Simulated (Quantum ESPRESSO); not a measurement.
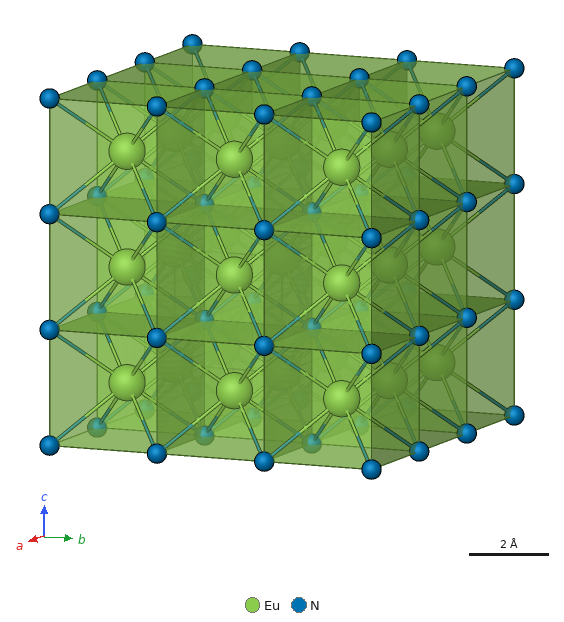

**Figure 1.** The structure (polyhedral view of the cell of the calculation, repeated 2 × 2 × 2, seen slightly off an axis; polyhedra are completed across the faces of the cell).

EuN: projected density-of-states run (part 1 of 4)

System: EuN (2 atoms in the cell).
Method: Kohn-Sham DFT of a periodic cell, PBE, DFT+U, SSSP 1.3 efficiency PBE, spin-polarised (Quantum ESPRESSO 7.5).

The structure was built on a prototype by a generator; it need not be a known phase.

Input
```
&CONTROL
  calculation = 'scf'
  prefix = 'pwscf'
  outdir = './tmp'
  pseudo_dir = './pseudo'
  tprnfor = .true.
  disk_io = 'low'
/
&SYSTEM
  ibrav = 0
  nat = 2
  ntyp = 2
  ecutwfc = 60
  ecutrho = 480
  nbnd = 21
  occupations = 'smearing'
  smearing = 'gaussian'
  degauss = 0.00367493
  nspin = 2
  starting_magnetization(1) = 0.3529
  starting_magnetization(2) = 0
  tot_magnetization = 6
  nosym = .true.
/
&ELECTRONS
  conv_thr = 5d-07
  electron_maxstep = 100
  mixing_beta = 0.3
  mixing_ndim = 12
  startingpot = 'file'
  mixing_fixed_ns = 5
/
ATOMIC_SPECIES
Eu   151.9640 Eu.paw.z_17.atompaw.wentzcovitch.v1.2.upf
N     14.0070 N.pbe-n-radius_5.UPF
CELL_PARAMETERS angstrom
   3.0043400800    0.0000000000    0.0000000000
   0.0000000000    3.0043400800    0.0000000000
   0.0000000000    0.0000000000    3.0043400800
ATOMIC_POSITIONS crystal
Eu     0.0000000000    0.0000000000    0.0000000000
N      0.5000000000    0.5000000000    0.5000000000
K_POINTS automatic
4 4 4 0 0 0
HUBBARD {atomic}
U Eu-4f 4.0
J0 Eu-4f 0.5
```

File nscf.in
```
&CONTROL
  calculation = 'nscf'
  prefix = 'pwscf'
  outdir = './tmp'
  pseudo_dir = './pseudo'
  disk_io = 'low'
/
&SYSTEM
  ibrav = 0
  nat = 2
  ntyp = 2
  ecutwfc = 60
  ecutrho = 480
  nbnd = 21
  occupations = 'tetrahedra_opt'
  nspin = 2
  starting_magnetization(1) = 0.3529
  starting_magnetization(2) = 0
  nosym = .true.
/
&ELECTRONS
  conv_thr = 1d-08
  electron_maxstep = 100
  mixing_beta = 0.3
  mixing_ndim = 12
  startingpot = 'file'
  mixing_fixed_ns = 5
/
ATOMIC_SPECIES
Eu   151.9640 Eu.paw.z_17.atompaw.wentzcovitch.v1.2.upf
N     14.0070 N.pbe-n-radius_5.UPF
CELL_PARAMETERS angstrom
   3.0043400800    0.0000000000    0.0000000000
   0.0000000000    3.0043400800    0.0000000000
   0.0000000000    0.0000000000    3.0043400800
ATOMIC_POSITIONS crystal
Eu     0.0000000000    0.0000000000    0.0000000000
N      0.5000000000    0.5000000000    0.5000000000
K_POINTS automatic
6 6 6 0 0 0
HUBBARD {atomic}
U Eu-4f 4.0
J0 Eu-4f 0.5
```

File projwfc.in
```
&PROJWFC
  prefix = 'pwscf'
  outdir = './tmp'
  filpdos = 'p'
  Emin = -15
  Emax = 10
  DeltaE = 0.05
/
```

File start.in
```
&CONTROL
  calculation = 'scf'
  prefix = 'pwscf'
  outdir = './tmp'
  pseudo_dir = './pseudo'
  disk_io = 'nowf'
/
&SYSTEM
  ibrav = 0
  nat = 2
  ntyp = 2
  ecutwfc = 60
  ecutrho = 480
  nbnd = 21
  occupations = 'smearing'
  smearing = 'gaussian'
  degauss = 0.00367493
  nspin = 2
  starting_magnetization(1) = 0.3529
  starting_magnetization(2) = 0
  tot_magnetization = 6
  nosym = .true.
/
&ELECTRONS
  conv_thr = 5d-07
  electron_maxstep = 1
  mixing_beta = 0.3
  mixing_ndim = 12
  scf_must_converge = .false.
/
ATOMIC_SPECIES
Eu   151.9640 Eu.paw.z_17.atompaw.wentzcovitch.v1.2.upf
N     14.0070 N.pbe-n-radius_5.UPF
CELL_PARAMETERS angstrom
   3.0043400800    0.0000000000    0.0000000000
   0.0000000000    3.0043400800    0.0000000000
   0.0000000000    0.0000000000    3.0043400800
ATOMIC_POSITIONS crystal
Eu     0.0000000000    0.0000000000    0.0000000000
N      0.5000000000    0.5000000000    0.5000000000
K_POINTS automatic
4 4 4 0 0 0
HUBBARD {atomic}
U Eu-4f 4.0
J0 Eu-4f 0.5
```

Launched with:
```bash
OMP_NUM_THREADS=1 pw.x -in start.in > start.out
cp occup.txt tmp/pwscf.save/occup.txt
OMP_NUM_THREADS=1 pw.x -in pw.in > pw.out
OMP_NUM_THREADS=1 pw.x -in nscf.in > nscf.out
OMP_NUM_THREADS=1 projwfc.x -in projwfc.in > projwfc.out
```

Output
```
This program is part of the open-source Quantum ESPRESSO suite
     for quantum simulation of materials; please cite
         "P. Giannozzi et al., J. Phys.:Condens. Matter 21 395502 (2009);
         "P. Giannozzi et al., J. Phys.:Condens. Matter 29 465901 (2017);
         "P. Giannozzi et al., J. Chem. Phys. 152 154105 (2020);
          URL
     in publications or presentations arising from this work. More details at

     file Eu.paw.z_17.atompaw.wentzcovitch.v1.2.upf: wavefunction(s)  6S 0P 5D 0D 4F 0F renormalized

     G-vector sticks info
     --------------------
     sticks:   dense  smooth     PW     G-vecs:    dense   smooth      PW
     Sum        1225     609    193                32423    11459    2007

     Using Slab Decomposition

     bravais-lattice index     =            0
     lattice parameter (alat)  =       5.6774  a.u.
     unit-cell volume          =     182.9970 (a.u.)^3
     number of atoms/cell      =            2
     number of atomic types    =            2
     number of electrons       =        22.00 (up:  14.00, down:   8.00)
     number of Kohn-Sham states=           21
     kinetic-energy cutoff     =      60.0000  Ry
     charge density cutoff     =     480.0000  Ry
     scf convergence threshold =      5.0E-07
     mixing beta               =       0.3000
     number of iterations used =           12  plain     mixing
     Exchange-correlation= PBE
                           (   1   4   3   4   0   0   0)
     Hubbard projectors: atomic
     Hubbard parameters of DFT+U (Dudarev formulation) in eV:
     U(Eu-4f) =  4.0000
     J0(Eu-4f) =  0.5000

     Internal variables: lda_plus_u =T, lda_plus_u_kind = 0

     Internal variables: orbital_resolved =F, hub_pot_fix =F, apply_U = F

     celldm(1)=   5.677380  celldm(2)=   0.000000  celldm(3)=   0.000000
     celldm(4)=   0.000000  celldm(5)=   0.000000  celldm(6)=   0.000000

     crystal axes: (cart. coord. in units of alat)
               a(1) = (   1.000000   0.000000   0.000000 )
               a(2) = (   0.000000   1.000000   0.000000 )
               a(3) = (   0.000000   0.000000   1.000000 )

     reciprocal axes: (cart. coord. in units 2 pi/alat)
               b(1) = (  1.000000  0.000000  0.000000 )
               b(2) = (  0.000000  1.000000  0.000000 )
               b(3) = (  0.000000  0.000000  1.000000 )

     PseudoPot. # 1 for Eu read from file:
     Eu.paw.z_17.atompaw.wentzcovitch.v1.2.upf
     Pseudo is Projector augmented-wave + core cor, Zval = 17.0
     Generated using ATOMPAW code
     Shape of augmentation charge: BESSEL
     Using radial grid of 1109 points,  8 beta functions with:
                l(1) =   0
                l(2) =   0
                l(3) =   1
                l(4) =   1
                l(5) =   2
                l(6) =   2
                l(7) =   3
                l(8) =   3
     Q(r) pseudized with 0 coefficients

     PseudoPot. # 2 for N  read from file:
     N.pbe-n-radius_5.UPF
     Pseudo is Ultrasoft + core correction, Zval =  5.0
     Generated using "atomic" code by A. Dal Corso  v.5.1
     Using radial grid of 1085 points,  4 beta functions with:
                l(1) =   0
                l(2) =   0
                l(3) =   1
                l(4) =   1
     Q(r) pseudized with 0 coefficients

     atomic species   valence    mass     pseudopotential
     Eu               17.00   151.96400     Eu( 1.00)
     N                 5.00    14.00700     N ( 1.00)

     Starting magnetic structure
     atomic species   magnetization
     Eu              0.353
     N               0.000

     No symmetry found

   Cartesian axes

     site n.     atom                  positions (alat units)
         1        Eu     tau(   1) = (   0.0000000   0.0000000   0.0000000  )
         2        N      tau(   2) = (   0.5000000   0.5000000   0.5000000  )

     number of k points=    36  Gaussian smearing, width (Ry)=  0.0037
                       cart. coord. in units 2pi/alat
        k(    1) = (   0.0000000   0.0000000   0.0000000), wk =   0.0156250
        k(    2) = (   0.0000000   0.0000000   0.2500000), wk =   0.0312500
        k(    3) = (   0.0000000   0.0000000  -0.5000000), wk =   0.0156250
        k(    4) = (   0.0000000   0.2500000   0.0000000), wk =   0.0312500
        k(    5) = (   0.0000000   0.2500000   0.2500000), wk =   0.0312500
        k(    6) = (   0.0000000   0.2500000  -0.5000000), wk =   0.0312500
        k(    7) = (   0.0000000   0.2500000  -0.2500000), wk =   0.0312500
        k(    8) = (   0.0000000  -0.5000000   0.0000000), wk =   0.0156250
        k(    9) = (   0.0000000  -0.5000000   0.2500000), wk =   0.0312500
        k(   10) = (   0.0000000  -0.5000000  -0.5000000), wk =   0.0156250
        k(   11) = (   0.2500000   0.0000000   0.0000000), wk =   0.0312500
        k(   12) = (   0.2500000   0.0000000   0.2500000), wk =   0.0312500
        k(   13) = (   0.2500000   0.0000000  -0.5000000), wk =   0.0312500
        k(   14) = (   0.2500000   0.0000000  -0.2500000), wk =   0.0312500
        k(   15) = (   0.2500000   0.2500000   0.0000000), wk =   0.0312500
        k(   16) = (   0.2500000   0.2500000   0.2500000), wk =   0.0312500
        k(   17) = (   0.2500000   0.2500000  -0.5000000), wk =   0.0312500
        k(   18) = (   0.2500000   0.2500000  -0.2500000), wk =   0.0312500
        k(   19) = (   0.2500000  -0.5000000   0.0000000), wk =   0.0312500
        k(   20) = (   0.2500000  -0.5000000   0.2500000), wk =   0.0312500
        k(   21) = (   0.2500000  -0.5000000  -0.5000000), wk =   0.0312500
        k(   22) = (   0.2500000  -0.5000000  -0.2500000), wk =   0.0312500
        k(   23) = (   0.2500000  -0.2500000   0.0000000), wk =   0.0312500
        k(   24) = (   0.2500000  -0.2500000   0.2500000), wk =   0.0312500
        k(   25) = (   0.2500000  -0.2500000  -0.5000000), wk =   0.0312500
        k(   26) = (   0.2500000  -0.2500000  -0.2500000), wk =   0.0312500
        k(   27) = (  -0.5000000   0.0000000   0.0000000), wk =   0.0156250
        k(   28) = (  -0.5000000   0.0000000   0.2500000), wk =   0.0312500
        k(   29) = (  -0.5000000   0.0000000  -0.5000000), wk =   0.0156250
        k(   30) = (  -0.5000000   0.2500000   0.0000000), wk =   0.0312500
        k(   31) = (  -0.5000000   0.2500000   0.2500000), wk =   0.0312500
        k(   32) = (  -0.5000000   0.2500000  -0.5000000), wk =   0.0312500
        k(   33) = (  -0.5000000   0.2500000  -0.2500000), wk =   0.0312500
        k(   34) = (  -0.5000000  -0.5000000   0.0000000), wk =   0.0156250
        k(   35) = (  -0.5000000  -0.5000000   0.2500000), wk =   0.0312500
        k(   36) = (  -0.5000000  -0.5000000  -0.5000000), wk =   0.0156250

     Dense  grid:    32423 G-vectors     FFT dimensions: (  40,  40,  40)

     Smooth grid:    11459 G-vectors     FFT dimensions: (  27,  27,  27)

     Generating pointlists ...
     new r_m :   0.3572 (alat units)  2.0282 (a.u.) for type    1
     new r_m :   0.3572 (alat units)  2.0282 (a.u.) for type    2

     The initial density is read from file :
     ./tmp/pwscf.save/charge-density

     Number of Hubbard iterations with fixed ns =  5

     STARTING HUBBARD OCCUPATIONS:

     =================== HUBBARD OCCUPATIONS ===================
     ------------------------ ATOM    1 ------------------------
     Tr[ns(  1)] (up, down, total) =   6.00000  0.00000  6.00000
     Atomic magnetic moment for atom   1 =   6.00000
     SPIN  1
     eigenvalues:
      -0.000  1.000  1.000  1.000  1.000  1.000  1.000
     eigenvectors (columns):
       0.049  0.211  0.477  0.096 -0.540 -0.639 -0.130
       0.577 -0.516  0.426 -0.254  0.298 -0.047 -0.252
       0.264 -0.165 -0.383  0.467 -0.351  0.172 -0.621
      -0.395 -0.567 -0.328 -0.497 -0.295 -0.267 -0.096
       0.498 -0.107 -0.112 -0.120 -0.548  0.243  0.596
      -0.417 -0.217  0.569  0.074 -0.295  0.597 -0.083
      -0.132 -0.531  0.034  0.664  0.151 -0.269  0.403
     occupation matrix ns (before diag.):
       0.998 -0.028 -0.013  0.019 -0.025  0.021  0.006
      -0.028  0.667 -0.152  0.228 -0.287  0.240  0.076
      -0.013 -0.152  0.930  0.104 -0.132  0.110  0.035
       0.019  0.228  0.104  0.844  0.197 -0.165 -0.052
      -0.025 -0.287 -0.132  0.197  0.752  0.207  0.066
       0.021  0.240  0.110 -0.165  0.207  0.826 -0.055
       0.006  0.076  0.035 -0.052  0.066 -0.055  0.983
     SPIN  2
     eigenvalues:
       0.000  0.000  0.000  0.000  0.000  0.000  0.000
     eigenvectors (columns):
       1.000  0.000  0.000  0.000  0.000  0.000  0.000
       0.000  1.000  0.000  0.000  0.000  0.000  0.000
       0.000  0.000  1.000  0.000  0.000  0.000  0.000
       0.000  0.000  0.000  1.000  0.000  0.000  0.000
       0.000  0.000  0.000  0.000  1.000  0.000  0.000
       0.000  0.000  0.000  0.000  0.000  1.000  0.000
       0.000  0.000  0.000  0.000  0.000  0.000  1.000
     occupation matrix ns (before diag.):
       0.000  0.000  0.000  0.000  0.000  0.000  0.000
       0.000  0.000  0.000  0.000  0.000  0.000  0.000
       0.000  0.000  0.000  0.000  0.000  0.000  0.000
       0.000  0.000  0.000  0.000  0.000  0.000  0.000
       0.000  0.000  0.000  0.000  0.000  0.000  0.000
       0.000  0.000  0.000  0.000  0.000  0.000  0.000
       0.000  0.000  0.000  0.000  0.000  0.000  0.000

     Number of occupied Hubbard levels =    6.0000

     Atomic wfc used for Hubbard projectors are NOT orthogonalized

     Starting wfcs are   36 randomized atomic wfcs

     Self-consistent Calculation

     iteration #  1     ecut=    60.00 Ry     beta= 0.30
     Davidson diagonalization with overlap
     c_bands:  1 eigenvalues not converged
     c_bands:  1 eigenvalues not converged
     c_bands:  1 eigenvalues not converged
     ethr =  1.00E-05,  avg # of iterations = 12.5

     =================== HUBBARD OCCUPATIONS ===================
     ------------------------ ATOM    1 ------------------------
     Tr[ns(  1)] (up, down, total) =   6.97680  0.25364  7.23044
     Atomic magnetic moment for atom   1 =   6.72316
     SPIN  1
     eigenvalues:
       0.988  0.996  0.997  0.997  0.999  1.000  1.000
     eigenvectors (columns):
      -0.024 -0.203  0.526 -0.824 -0.044 -0.028  0.009
      -0.530 -0.408 -0.072  0.077  0.270 -0.513  0.453
      -0.166 -0.064  0.501  0.319  0.378 -0.187 -0.662
       0.232  0.046 -0.017  0.025 -0.590 -0.747 -0.189
      -0.638  0.740  0.084 -0.100 -0.167 -0.030  0.016
       0.473  0.488  0.125 -0.068  0.553 -0.342  0.308
       0.083 -0.019  0.667  0.445 -0.318  0.155  0.474
     occupation matrix ns (before diag.):
       0.997 -0.000 -0.000  0.000 -0.000  0.000  0.000
      -0.000  0.996 -0.001  0.002 -0.003  0.004  0.001
      -0.000 -0.001  0.998  0.001 -0.001  0.001 -0.001
       0.000  0.002  0.001  0.999  0.002 -0.001 -0.000
      -0.000 -0.003 -0.001  0.002  0.993  0.002  0.001
       0.000  0.004  0.001 -0.001  0.002  0.996 -0.001
       0.000  0.001 -0.001 -0.000  0.001 -0.001  0.998
     SPIN  2
     eigenvalues:
       0.019  0.019  0.022  0.025  0.026  0.028  0.114
     eigenvectors (columns):
      -0.464 -0.851 -0.196 -0.069 -0.003 -0.064  0.115
      -0.097  0.138 -0.233 -0.591  0.639  0.384  0.110
       0.466 -0.251  0.077 -0.475 -0.553  0.419  0.084
       0.007  0.167 -0.347 -0.534 -0.214 -0.719 -0.057
       0.038  0.095  0.096  0.059 -0.008 -0.143  0.978
       0.251 -0.275  0.737 -0.237  0.369 -0.344 -0.088
       0.703 -0.285 -0.478  0.274  0.323 -0.129  0.014
     occupation matrix ns (before diag.):
       0.021  0.001  0.001  0.000  0.011 -0.001  0.001
       0.001  0.027  0.001 -0.002  0.009 -0.000  0.001
       0.001  0.001  0.025 -0.001  0.007 -0.003 -0.003
       0.000 -0.002 -0.001  0.026 -0.005  0.002 -0.000
       0.011  0.009  0.007 -0.005  0.110 -0.008  0.001
      -0.001 -0.000 -0.003  0.002 -0.008  0.024 -0.000
       0.001  0.001 -0.003 -0.000  0.001 -0.000  0.021

     Number of occupied Hubbard levels =    7.2304

     RESET ns to initial values (iter <= mixing_fixed_ns)

     total energy              =    -661.47198162 Ry
     estimated scf accuracy    <       4.11540288 Ry

     total magnetization       =     6.00 Bohr mag/cell
     absolute magnetization    =     7.26 Bohr mag/cell

     iteration #  2     ecut=    60.00 Ry     beta= 0.30
     Davidson diagonalization with overlap
     ethr =  1.00E-02,  avg # of iterations =  2.4

     RESET ns to initial values (iter <= mixing_fixed_ns)

     total energy              =    -662.49851931 Ry
     estimated scf accuracy    <       1.56819897 Ry

     total magnetization       =     6.00 Bohr mag/cell
     absolute magnetization    =     6.20 Bohr mag/cell

     iteration #  3     ecut=    60.00 Ry     beta= 0.30
     Davidson diagonalization with overlap
     ethr =  7.13E-03,  avg # of iterations =  1.1

     RESET ns to initial values (iter <= mixing_fixed_ns)

     total energy              =    -662.64929491 Ry
     estimated scf accuracy    <       0.12410505 Ry

     total magnetization       =     6.00 Bohr mag/cell
     absolute magnetization    =     6.45 Bohr mag/cell
```

The Quantum ESPRESSO run behind this (2 atoms in its input) took 3.4 min of wall time on one thread of AMD EPYC 9R45 (Zen 5). The host was shared with other jobs, which can slow a run.
